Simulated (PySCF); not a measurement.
## Electronic structure of CmO (multiplicity 9) in real space

| atom | x (Å) | y (Å) | z (Å) |
| --- | --- | --- | --- |
| Cm | 0.0000 | 0.0000 | -0.1118 |
| O | 0.0000 | 0.0000 | 1.7272 |

Level of theory: PySCF 2.14.0, PBE0/ANO-RCC-VDZP, spin-free X2C-1e, Gaussian nucleus, at a bond length of 1.839 Å.

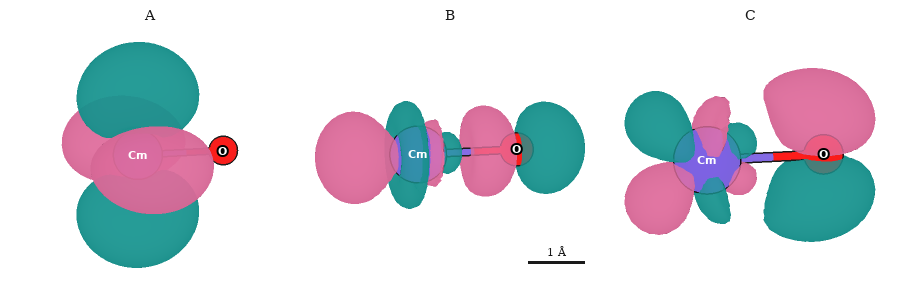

Figure 1. Three frontier α-spin orbitals, each drawn at the value that holds 80 % of its norm (teal and pink are the two phases), in no order; of a degenerate pair one member is drawn.

Label each orbital by symmetry, say whether it is occupied, and order them by energy.

Answer. Orbital C: π, occupied in this spin, −7.01 eV; bonding, with no node between the atoms.
Orbital B: σ, occupied in this spin, −6.58 eV; shared between the atoms (Cm 55 %, O 45 %).
Orbital A: δ, empty in this spin, −1.10 eV; almost wholly on Cm.

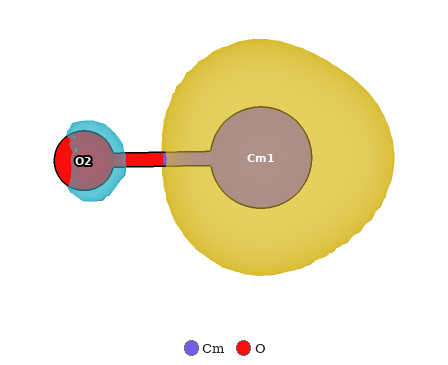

Figure 2. Isosurfaces of the spin density at +0.1 (yellow) and −0.1 e/Å³ (cyan), seen from one side.

Where is the unpaired spin?

Answer. The unpaired spin (8 electrons) lies mostly on Cm1 (about 8.0), in electrons by Hirshfeld's partition.

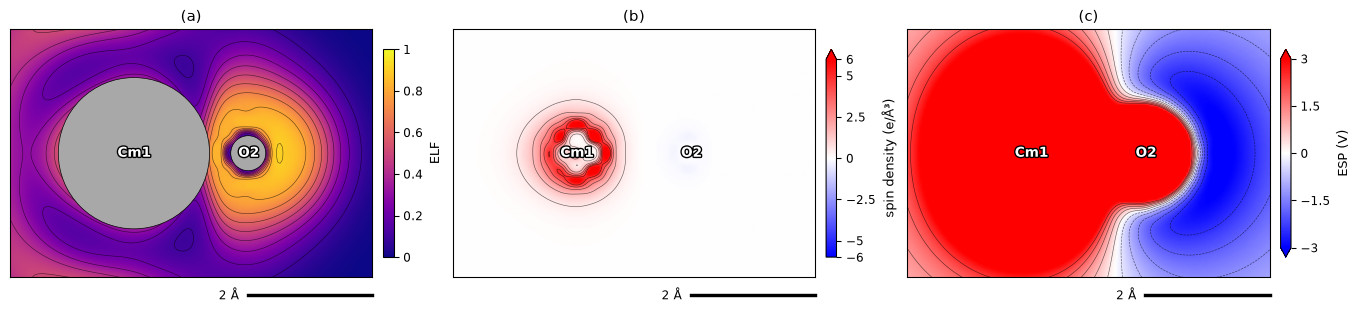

Figure 3. (a) electron localisation function; (b) spin density (α minus β); (c) molecular electrostatic potential on a plane that holds the molecular axis. Grey discs cover the atomic cores in the ELF map.

What do the fields say about this system?

Answer. Atoms in the plane: Cm and O.
Cm–O (1.84 Å): the ELF peaks at about 0.85 in the valence shell of O, 0.6 Å from its nucleus, and is about 0.40 at the midpoint.

Outside the dense part of the molecule the potential is most negative (−3.1 V) near O2.
